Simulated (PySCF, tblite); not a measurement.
# C5H10F2GeO: geometry, infrared bands and NMR shifts

Aim: predict the infrared bands and NMR shifts of C5H10F2GeO (`CC(=O)[C@@](C)([GeH3])C(F)F`).

Computed with tblite 0.8.0 and PySCF 2.14.0, with density-fitted response routines of our own, on a single molecule in the gas phase. Atoms count from 0, in the outputs and in this text.

### Step 1. The molecule as given

19 atoms, charge 0, multiplicity 1; geometry from: force field or distance geometry start.

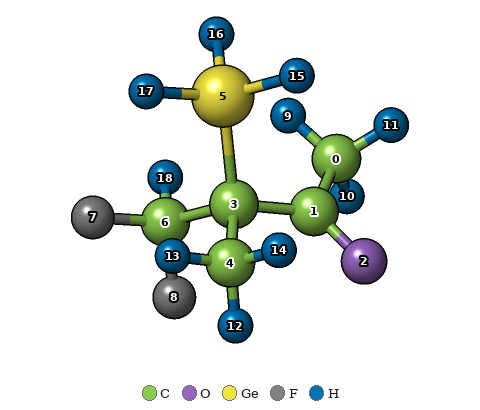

The starting geometry (carbon green, oxygen purple, germanium yellow, fluorine grey, hydrogen blue), atoms numbered.

### Step 2. Relaxing the molecule with GFN2-xTB

Job settings and geometry (Å):

```
{"job": {"kind": "relax", "xc": "GFN2-xTB", "basis": "xTB"}, "charge": 0, "multiplicity": 1}
C      2.194700    -0.581500     0.177300
C      0.761300    -0.866500     0.570400
O      0.584700    -1.775500     1.388400
C     -0.415500    -0.085500    -0.006900
C     -1.745600    -0.551500     0.645000
Ge    -0.194300     1.814300     0.411500
C     -0.476300    -0.279500    -1.533500
F     -1.554900     0.396600    -2.062100
F     -0.580000    -1.629300    -1.846500
H      2.244200     0.255400    -0.543000
H      2.629700    -1.484400    -0.287900
H      2.772200    -0.308100     1.079600
H     -1.942100    -1.621500     0.432200
H     -2.593100     0.042000     0.239600
H     -1.718900    -0.403900     1.742300
H      0.004600     1.989000     1.954000
H      1.037300     2.397400    -0.333600
H     -1.457900     2.583300    -0.030000
H      0.440100     0.118500    -2.004400
```

Run with:

```sh
$ OMP_NUM_THREADS=1 python probes_run.py task.json out
```

One launch serves the whole session: the jobs run in the order shown.

Log:

```text
step      E/eV     max force
  0    -850.06102    2.508
  1    -850.18455    2.804
  2    -850.28303    0.525
  3    -850.31426    0.415
  4    -850.33340    0.390
  5    -850.34194    0.235
  6    -850.34838    0.213
  7    -850.35364    0.260
  8    -850.35873    0.176
  9    -850.36258    0.146
 10    -850.36619    0.154
 11    -850.36975    0.217
 12    -850.37280    0.190
 13    -850.37521    0.179
 14    -850.37747    0.168
 15    -850.37999    0.176
 16    -850.38269    0.196
 17    -850.38514    0.154
 18    -850.38746    0.152
 19    -850.39011    0.185
 20    -850.39320    0.191
 21    -850.39645    0.172
 22    -850.39961    0.177
 23    -850.40286    0.233
 24    -850.40668    0.243
 25    -850.41100    0.205
 26    -850.41505    0.131
 27    -850.41855    0.161
 28    -850.42157    0.214
 29    -850.42395    0.194
 30    -850.42547    0.097
 31    -850.42611    0.115
 32    -850.42713    0.111
 33    -850.42817    0.135
 34    -850.43022    0.142
 35    -850.43179    0.083
 36    -850.43289    0.082
 37    -850.43401    0.095
 38    -850.43558    0.129
 39    -850.43715    0.128
 40    -850.43854    0.079
 41    -850.43960    0.066
 42    -850.44059    0.073
 43    -850.44181    0.128
 44    -850.44332    0.146
 45    -850.44495    0.117
 46    -850.44649    0.091
 47    -850.44782    0.098
 48    -850.44883    0.190
 49    -850.44995    0.125
 50    -850.45098    0.079
 51    -850.45219    0.078
 52    -850.45290    0.071
 53    -850.45399    0.078
 54    -850.45481    0.061
 55    -850.45569    0.079
 56    -850.45668    0.079
 57    -850.45806    0.107
 58    -850.45959    0.111
 59    -850.46075    0.106
 60    -850.46209    0.104
 61    -850.46333    0.097
 62    -850.46607    0.128
 63    -850.46755    0.100
 64    -850.46942    0.098
 65    -850.47051    0.086
 66    -850.47163    0.083
 67    -850.47269    0.080
 68    -850.47368    0.091
 69    -850.47456    0.102
 70    -850.47533    0.073
 71    -850.47665    0.067
 72    -850.47717    0.061
 73    -850.47803    0.057
 74    -850.47863    0.057
 75    -850.47935    0.059
 76    -850.47996    0.054
 77    -850.48051    0.062
 78    -850.48108    0.058
 79    -850.48200    0.064
 80    -850.48302    0.076
 81    -850.48367    0.053
 82    -850.48402    0.047
 83    -850.48435    0.042
 84    -850.48480    0.060
 85    -850.48526    0.053
 86    -850.48557    0.049
 87    -850.48578    0.039
 88    -850.48602    0.036
 89    -850.48629    0.035
 90    -850.48647    0.028
 91    -850.48657    0.023
 92    -850.48663    0.021
 93    -850.48671    0.021
 94    -850.48686    0.029
 95    -850.48704    0.031
 96    -850.48721    0.038
 97    -850.48735    0.038
 98    -850.48752    0.053
 99    -850.48777    0.042
100    -850.48816    0.058
101    -850.48857    0.042
102    -850.48884    0.035
103    -850.48899    0.053
104    -850.48919    0.051
105    -850.48951    0.061
106    -850.48995    0.058
107    -850.49044    0.063
108    -850.49093    0.052
109    -850.49141    0.041
110    -850.49200    0.065
111    -850.49207    0.308
112    -850.49362    0.088
113    -850.49480    0.080
114    -850.49327    0.502
115    -850.49731    0.110
116    -850.49822    0.050
117    -850.49895    0.218
118    -850.49948    0.046
119    -850.49983    0.038
120    -850.50035    0.060
121    -850.50063    0.038
122    -850.50104    0.061
123    -850.50140    0.076
124    -850.50166    0.057
125    -850.50197    0.043
126    -850.50236    0.047
127    -850.50283    0.062
128    -850.50345    0.076
129    -850.50424    0.073
130    -850.50522    0.179
131    -850.50652    0.106
132    -850.50862    0.092
133    -850.51047    0.089
134    -850.51199    0.112
135    -850.51383    0.082
136    -850.51468    0.174
137    -850.51566    0.080
138    -850.51635    0.058
139    -850.51759    0.094
140    -850.51821    0.066
141    -850.51922    0.074
142    -850.52016    0.092
143    -850.52094    0.063
144    -850.52189    0.073
145    -850.52312    0.077
146    -850.52390    0.130
147    -850.52468    0.065
148    -850.52527    0.104
149    -850.52575    0.068
150    -850.52607    0.117
151    -850.52660    0.105
152    -850.52711    0.105
153    -850.52747    0.057
154    -850.52781    0.091
155    -850.52823    0.057
156    -850.52878    0.056
157    -850.52942    0.076
158    -850.52998    0.116
159    -850.53075    0.104
160    -850.53149    0.231
161    -850.53258    0.097
162    -850.53368    0.165
163    -850.53537    0.190
164    -850.53656    0.110
165    -850.53747    0.517
166    -850.54039    0.202
167    -850.54317    0.101
168    -850.54288    0.954
169    -850.54814    0.105
170    -850.55135    0.117
171    -850.55065    0.944
172    -850.55840    0.091
173    -850.56147    0.105
174    -850.55193    1.109
175    -850.56572    0.112
176    -850.56738    0.091
177    -850.56726    0.395
178    -850.56993    0.123
179    -850.57049    0.088
180    -850.57182    0.098
181    -850.57261    0.065
182    -850.57384    0.106
183    -850.57466    0.048
184    -850.57526    0.042
185    -850.57565    0.049
186    -850.57607    0.063
187    -850.57668    0.086
188    -850.57736    0.063
189    -850.57806    0.068
190    -850.57868    0.046
191    -850.57903    0.046
192    -850.57934    0.040
193    -850.57956    0.044
194    -850.57979    0.056
195    -850.58001    0.057
196    -850.58030    0.062
197    -850.58056    0.047
198    -850.58080    0.047
199    -850.58102    0.035
200    -850.58126    0.036
201    -850.58148    0.040
202    -850.58160    0.054
203    -850.58182    0.044
204    -850.58204    0.041
205    -850.58235    0.040
206    -850.58268    0.047
207    -850.58298    0.063
208    -850.58331    0.043
209    -850.58363    0.085
210    -850.58420    0.068
211    -850.58536    0.101
212    -850.58721    0.131
213    -850.58796    0.328
214    -850.59193    0.305
215    -850.59650    0.199
216    -850.59666    1.010
217    -850.60502    0.479
218    -850.61274    0.167
219    -850.61804    0.390
220    -850.62262    0.244
221    -850.62847    0.125
222    -850.62984    0.302
223    -850.63295    0.126
224    -850.63501    0.174
225    -850.63804    0.148
226    -850.64021    0.195
227    -850.64131    0.092
228    -850.64218    0.060
229    -850.64333    0.044
230    -850.64449    0.050
231    -850.64506    0.060
232    -850.64539    0.046
233    -850.64561    0.052
234    -850.64588    0.045
235    -850.64617    0.038
236    -850.64644    0.030
237    -850.64668    0.047
238    -850.64690    0.034
239    -850.64714    0.047
240    -850.64745    0.042
241    -850.64775    0.055
242    -850.64810    0.049
243    -850.64847    0.053
244    -850.64879    0.033
245    -850.64903    0.032
246    -850.64924    0.033
247    -850.64942    0.042
248    -850.64959    0.049
249    -850.64975    0.051
250    -850.64993    0.041
251    -850.65012    0.036
252    -850.65028    0.023
253    -850.65039    0.022
254    -850.65047    0.017
255    -850.65054    0.020
256    -850.65061    0.020
257    -850.65067    0.020
258    -850.65072    0.017
259    -850.65076    0.014
260    -850.65080    0.012
261    -850.65083    0.011
262    -850.65086    0.010
263    -850.65087    0.008
```

The steps of the relaxation: (not every step is listed)

```tsv
step	energy from step 0 (eV)	largest force (eV/Å)
0	0.0000	2.5085
1	-0.1235	2.8042
2	-0.2220	0.5247
3	-0.2532	0.4154
4	-0.2724	0.3901
5	-0.2809	0.2353
6	-0.2874	0.2135
7	-0.2926	0.2598
8	-0.2977	0.1759
33	-0.3672	0.1354
58	-0.3986	0.1107
83	-0.4233	0.0421
108	-0.4299	0.0522
133	-0.4495	0.0893
158	-0.4690	0.1156
183	-0.5136	0.0481
208	-0.5223	0.0431
233	-0.5846	0.0524
258	-0.5897	0.0171
259	-0.5897	0.0145
260	-0.5898	0.0121
261	-0.5898	0.0112
262	-0.5898	0.0105
263	-0.5899	0.0079
```

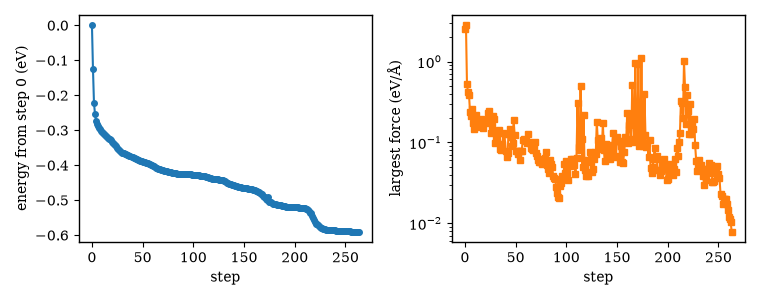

Energy and force, step by step.

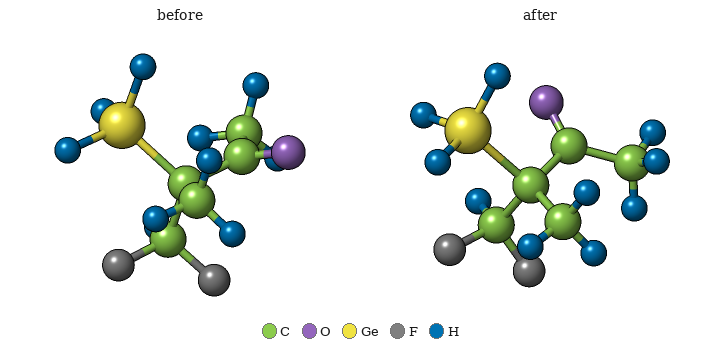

Before and after, at one scale.

Close pairs (by a distance rule), those that changed most:

```tsv
bond	before (Å)	after (Å)	change (Å)
Ge5–H15	1.565	1.492	-0.073
Ge5–H16	1.553	1.489	-0.065
C3–Ge5	1.958	2.014	+0.056
Ge5–H17	1.544	1.496	-0.047
C6–F8	1.389	1.356	-0.033
C3–C4	1.553	1.522	-0.031
C3–C6	1.540	1.514	-0.026
C1–O2	1.236	1.211	-0.025
```

The next job starts from the end point, and lists it.

### Step 3. Harmonic vibrations with GFN2-xTB

Job settings and geometry (Å):

```
{"job": {"kind": "ir", "xc": "GFN2-xTB", "basis": "xTB"}, "charge": 0, "multiplicity": 1}
C      1.617230    -1.565356     0.521482
C      1.173521    -0.141470     0.412462
O      1.889978     0.800080     0.670928
C     -0.222818     0.151305    -0.071628
C     -1.263111    -0.931043     0.178284
Ge    -0.681170     1.939895     0.733628
C     -0.117322     0.456245    -1.551073
F     -1.252144     1.078791    -1.972985
F      0.000176    -0.662614    -2.308656
H      1.458109    -2.070856    -0.429437
H      1.026414    -2.076799     1.278653
H      2.668623    -1.606796     0.793635
H     -1.019594    -1.856196    -0.341600
H     -2.231622    -0.585114    -0.181800
H     -1.346192    -1.131078     1.245183
H     -0.318745     1.914923     2.180747
H      0.036247     3.041963     0.036114
H     -2.157213     2.139793     0.590759
H      0.729830     1.113580    -1.792160
```

Log:

```text
mode    cm-1     km/mol
  1      43.1      6.05
  2      77.6      4.46
  3     126.2      2.29
  4     135.5      6.74
  5     166.5      1.60
  6     174.7      2.75
  7     196.6      3.40
  8     229.0      0.82
  9     237.6      4.51
 10     267.2      7.40
 11     297.0      8.81
 12     338.9      0.16
 13     431.1     24.21
 14     498.6     53.24
 15     518.3     41.30
 16     538.0     23.81
 17     559.3      8.67
 18     593.2      5.62
 19     696.5      8.17
 20     758.7    330.82
 21     827.7     57.26
 22     840.3     55.77
 23     847.5    109.45
 24     931.3      6.57
 25     981.4     54.51
 26     992.4     23.94
 27    1016.7    183.72
 28    1045.1    116.29
 29    1094.3     18.35
 30    1124.1     38.63
 31    1184.1     67.84
 32    1236.7    118.30
 33    1280.0     21.70
 34    1295.6     51.77
 35    1363.7     46.57
 36    1410.3      9.81
 37    1442.2     19.52
 38    1447.5      9.01
 39    1488.2      6.45
 40    1496.2      9.79
 41    1726.3    249.37
 42    2007.0     88.78
 43    2091.7    391.89
 44    2117.7    386.73
 45    2905.1     34.27
 46    3012.3     18.94
 47    3018.5     24.74
 48    3021.5      4.81
 49    3023.5     12.62
 50    3029.7      3.95
 51    3055.6      8.70
```

The strongest bands and the atoms that carry them (share of the mass-weighted mode):

```tsv
cm⁻¹	km/mol	atoms
759	330.8	H17 33 %, H15 31 %, H16 30 %
848	109.5	H17 49 %, H16 33 %, H15 14 %
1017	183.7	C6 40 %, H9 12 %
1045	116.3	C6 42 %, F8 15 %, F7 11 %, H14 11 %
1237	118.3	C1 39 %, C3 22 %, H18 13 %
1726	249.4	C1 61 %, O2 37 %
2092	391.9	H17 46 %, H15 43 %
2118	386.7	H16 70 %, H15 27 %
```

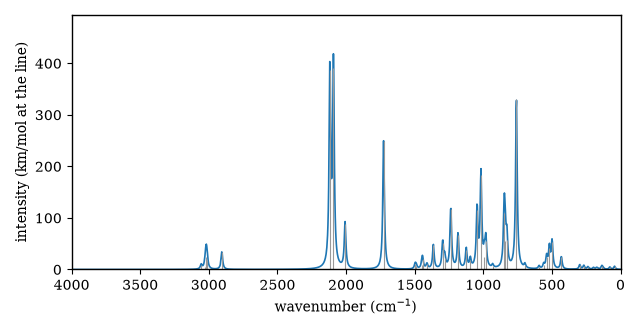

The infrared spectrum from these modes, unscaled. Lines are broadened to a width of 14 cm⁻¹ (Lorentzian).

### Step 4. Shielding tensors: PBE0/pcSseg-1

Settings changed since step 3:

```diff
@@ -1,2 +1,2 @@
-{"job": {"kind": "ir", "xc": "GFN2-xTB", "basis": "xTB"}, "charge": 0, "multiplicity": 1}
+{"job": {"kind": "nmr", "xc": "PBE0", "basis": "pcSseg-1"}, "charge": 0, "multiplicity": 1}
 C      1.617230    -1.565356     0.521482
```

Method: GIAO PBE0/pcSseg-1 NMR shielding, non-relativistic, gas phase.

Log:

```text
coarse grid: 73816 points
cycle   1  E = -2547.2009419066  dE =  5.645e-01  |g| = 1.305e+00  |ddm| = 3.987e+00
cycle   2  E = -2546.7228523066  dE =  4.781e-01  |g| = 2.047e+00  |ddm| = 2.689e+00
cycle   3  E = -2547.3898255221  dE = -6.670e-01  |g| = 4.391e-01  |ddm| = 2.235e+00
cycle   4  E = -2547.4233076400  dE = -3.348e-02  |g| = 9.958e-02  |ddm| = 3.935e-01
cycle   5  E = -2547.4247663813  dE = -1.459e-03  |g| = 2.591e-02  |ddm| = 9.154e-02
cycle   6  E = -2547.4248636655  dE = -9.728e-05  |g| = 7.834e-03  |ddm| = 2.251e-02
cycle   7  E = -2547.4248724751  dE = -8.810e-06  |g| = 1.641e-03  |ddm| = 6.518e-03
final grid: 157216 points
cycle   8  E = -2547.4249248076  dE =  7.940e-07  |g| = 2.726e-03  |ddm| = 5.124e-03
cycle   9  E = -2547.4249208568  dE =  3.951e-06  |g| = 5.306e-03  |ddm| = 7.012e-03
cycle  10  E = -2547.4249262825  dE = -5.426e-06  |g| = 4.980e-04  |ddm| = 4.622e-03
cycle  11  E = -2547.4249263317  dE = -4.920e-08  |g| = 5.735e-05  |ddm| = 4.028e-04
cycle  12  E = -2547.4249263323  dE = -6.357e-10  |g| = 1.311e-05  |ddm| = 7.617e-05
converged SCF energy = -2547.4249263323

GIAO shielding tensors (ppm)
atom      isotropic    diamagn.    paramagn.     s11        s22        s33       span
  0 C      157.036     251.872     -94.836    134.154    148.868    188.087     53.933
  1 C      -33.712     251.937    -285.650   -112.123    -88.257     99.244    211.367
  2 O     -351.633     402.157    -753.790   -920.407   -425.356    290.865   1211.272
  3 C      127.997     256.816    -128.818    100.226    127.765    156.001     55.775
  4 C      174.371     245.475     -71.105    162.390    176.096    184.626     22.236
  5 Ge    1527.333    2756.454   -1229.120   1435.731   1504.990   1641.280    205.549
  6 C       61.423     241.544    -180.121     42.067     68.100     74.100     32.033
  7 F      301.400     474.966    -173.567    167.205    333.477    403.517    236.312
  8 F      307.832     475.060    -167.228    214.055    328.874    380.567    166.512
  9 H       29.172      30.491      -1.320     24.977     30.353     32.186      7.209
 10 H       29.335      30.126      -0.791     25.039     29.664     33.303      8.264
 11 H       29.530      28.422       1.108     25.761     27.374     35.454      9.692
 12 H       29.706      30.875      -1.169     25.810     27.617     35.691      9.881
 13 H       29.951      30.347      -0.396     25.195     28.886     35.772     10.577
 14 H       30.466      31.288      -0.822     26.347     28.536     36.516     10.169
 15 H       28.188      30.183      -1.995     21.760     23.361     39.443     17.682
 16 H       27.638      30.227      -2.589     21.435     22.758     38.720     17.285
 17 H       28.280      30.254      -1.974     21.327     24.076     39.439     18.112
 18 H       25.680      30.796      -5.116     23.079     25.959     28.001      4.921
```

Wall time 85 s (1 thread of Intel Xeon Platinum 8259CL at 2.50GHz, shared host); peak memory 1.1 GiB.

The references, computed at this level on geometries of the same kind, shield at (ppm): ¹H TMS 31.72, ¹³C TMS 186.9, ¹⁹F CFCl3 170.9, ¹⁷O H2O 336.1, ⁷³Ge GeMe4 1331. Their shielding less the atom's gives the shift. The references are single molecules in the gas phase, so shifts against H2O, NH3, PH3, H3PO4 or CFCl3 are not on the usual liquid scales and can be off by tens of ppm. Atoms listed in one row are averaged.

```tsv
atoms	environment	σ (ppm)	δ (ppm)
C1	ketone carbonyl carbon	-33.7	220.6
C6	sp3 CH bonded to 2 F	61.4	125.5
C3	fully substituted sp3 carbon bonded to Ge, α to a carbonyl	128.0	58.9
C0	methyl carbon α to a carbonyl	157.0	29.9
C4	methyl carbon	174.4	12.6
H18	hydrogen on an sp3 CH bonded to 2 F	25.68	6.04
H15, H16, H17	hydrogen on a germanium bonded to C	28.04	3.68
H9, H10, H11	hydrogen on a methyl carbon α to a carbonyl	29.35	2.37
H12, H13, H14	hydrogen on a methyl carbon	30.04	1.68
O2	ketone oxygen	-351.6	687.7
Ge5	germanium bonded to C, 3 H	1527	-196
F7	fluorine of a CF2 group	301.4	-130.5
F8	fluorine of a CF2 group	307.8	-136.9
```

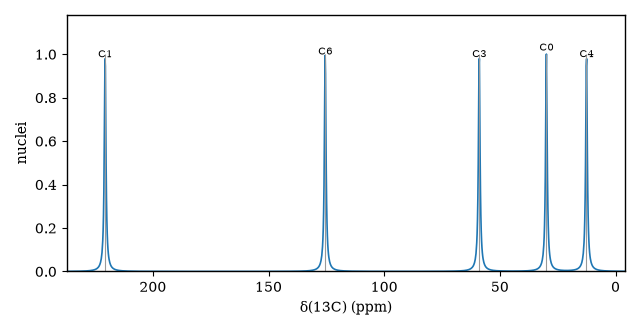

¹³C lines at the computed shifts, without couplings. Lines are broadened to a width of 0.83 ppm (Lorentzian).

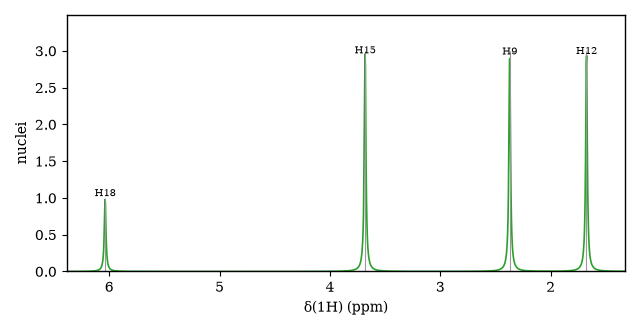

¹H lines at the computed shifts, without couplings. Lines are broadened to a width of 0.02 ppm (Lorentzian).

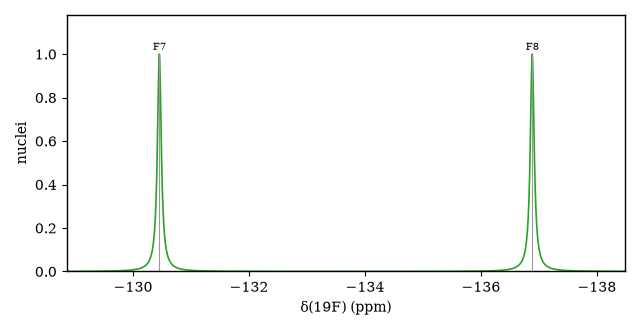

¹⁹F lines at the computed shifts, without couplings. Lines are broadened to a width of 0.08 ppm (Lorentzian).

Charges from the same density, by scheme (e):

```tsv
atoms	Mulliken	IAO	Hirshfeld	ESP fit
C0	-0.22	-0.47	-0.12	-0.59
C1	0.29	0.39	0.17	0.64
O2	-0.36	-0.41	-0.21	-0.52
C3	-0.95	-0.26	-0.09	0.00
C4	-0.13	-0.42	-0.13	-0.59
Ge5	0.36	0.50	0.29	0.23
C6	0.67	0.44	0.14	0.34
F7	-0.30	-0.30	-0.09	-0.22
F8	-0.30	-0.30	-0.09	-0.22
```

IAO charges:

C0 -0.47; C1 0.39; O2 -0.41; C3 -0.26; C4 -0.42; Ge5 0.50; C6 0.44; F7 -0.30; F8 -0.30; H9 0.17; H10 0.17; H11 0.17; H12 0.15; H13 0.16; H14 0.14; H15 -0.08; H16 -0.07; H17 -0.10; H18 0.15

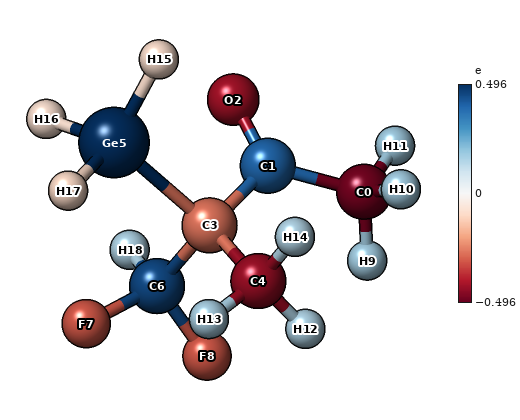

IAO charges, as colours on the atoms.

Mayer bond orders: C0–C1 1.05, C1–O2 1.97, C1–C3 0.83, C3–C4 1.01, C3–Ge5 0.78, C3–C6 0.95, C6–F7 0.92, C6–F8 0.95.

Orbitals, density, ELF and potential are computed afterwards from the orbital file.

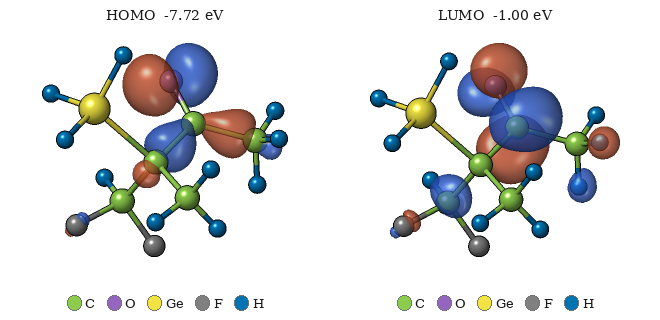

Frontier orbitals at PBE0/pcSseg-1; each surface holds 70 % of the orbital's density, blue and red mark the sign.

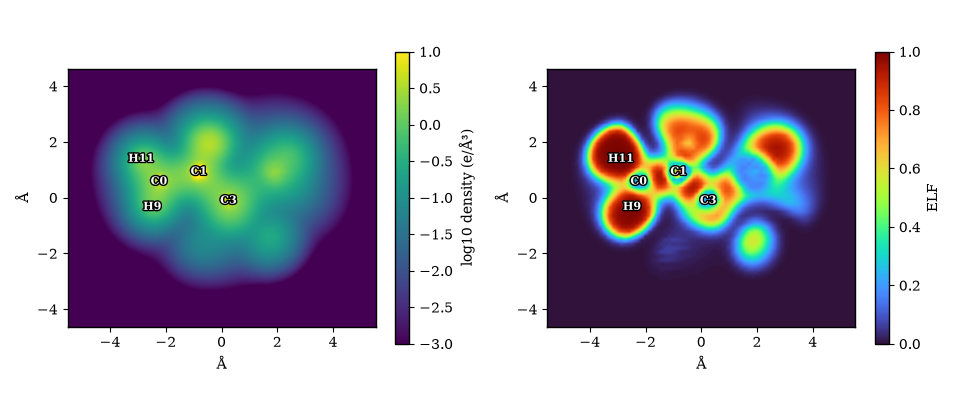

Density (left) and ELF (right) in a plane through or near 5 of the atoms.

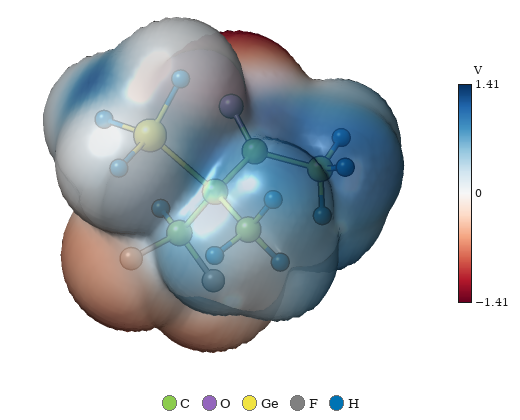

The potential that a unit positive charge feels on the 0.002 e/bohr³ surface, from -1.41 V near O2 to 1.22 V near H10.

### Step 5. Results

| quantity | value |
| --- | --- |
| strongest single infrared mode (GFN2-xTB) | 2092 cm⁻¹, 392 km/mol |
| zero-point energy (GFN2-xTB) | 84.7 kcal/mol |
| ¹³C shifts against TMS (PBE0/pcSseg-1) | 220.6, 125.5, 58.9, 29.9, 12.6 ppm |
| ¹H shifts against TMS (PBE0/pcSseg-1, means over atoms taken as alike) | 6.04, 3.68, 2.37, 1.68 ppm |
| ¹⁷O shifts against H2O (PBE0/pcSseg-1) | 687.7 ppm |
| ⁷³Ge shifts against GeMe4 (PBE0/pcSseg-1) | -196 ppm |
| ¹⁹F shifts against CFCl3 (PBE0/pcSseg-1) | -130.5, -136.9 ppm |
| surface potential, least and greatest | -1.41 V and 1.22 V |

What this shows: The optimisation took 263 steps and gained 0.590 eV; among the close pairs (by a distance rule), Ge5–H15 changed most, from 1.565 to 1.492 Å. All 51 modes are real, so the xTB geometry is a minimum. The strongest single mode, at 2092 cm⁻¹, moves mainly H17 and H15. GFN2-xTB is a fitted tight-binding method: band positions and strengths are rough. Its intensities can rank the bands wrongly. C1 (ketone carbonyl carbon) lies farthest downfield among carbon, at 220.6 ppm; the double bond to the heteroatom, with no lone-pair donor beside it, deshields it most. H18 (hydrogen on an sp3 CH bonded to 2 F) lies farthest downfield among hydrogen, at 6.04 ppm; its carbon carries F, an electronegative neighbour. At PBE0/pcSseg-1: The widest tensor belongs to O2: span 1211 ppm, with a paramagnetic part of -754 ppm. At PBE0/pcSseg-1, counted by nearest atom on the grid, the HOMO lies on O2 62 %; C3 10 %, the LUMO on C1 44 %; O2 28 %. Spin-orbit coupling is left out, which matters for shieldings and couplings at and beside the heavy atoms.
